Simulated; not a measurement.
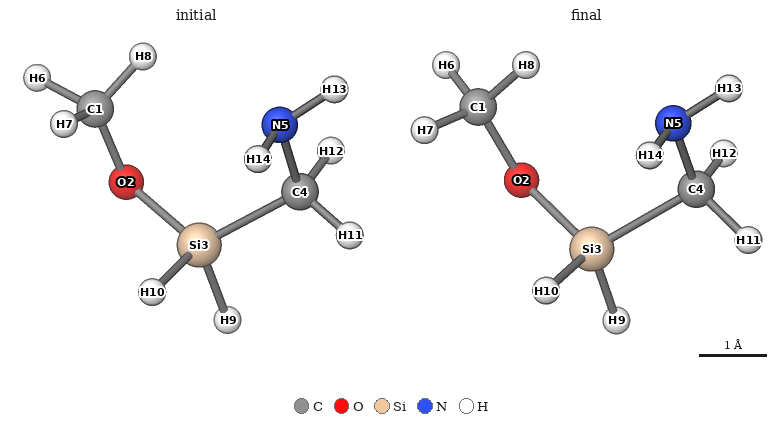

The structure of C2H9NOSi (coarse preliminary run) before (left) and after (right) a relaxation, at one scale.

Style: ball-and-stick. Shown at a tilt.

The start comes from a force field.

The calculation used RKS PBE-D4/def2-SVP. Settings: force threshold 0.03 eV/Å; at most 200 steps.

Q: Describe what moved and what it gained.

A: The largest move after the best rigid fit is that of H7, 0.54 Å. Largest moves by element: H 0.54 Å, C 0.12 Å, N 0.10 Å, O 0.08 Å, Si 0.08 Å. Among the contacts that change: C4–H11 1.037 → 1.124 Å, Si3–C4 1.833 → 1.899 Å, C1–O2 1.360 → 1.419 Å, C1–H8 1.065 → 1.113 Å. Bond angles that change, for instance: C1–O2–Si3 116.5° → 122.9°, O2–Si3–C4 118.4° → 112.2°, N5–C4–H11 110.1° → 116.2°. Over 8 accepted moves (9 points after the start) the energy falls by 12.9 kcal/mol. Largest force component: 4.3 eV/Å at the start, 0.027 eV/Å at the end. The line search rejected the trial step at point 7 of the run, counted from 0. The run took 16 s on 4 threads of Arm Neoverse V1, on a shared host.
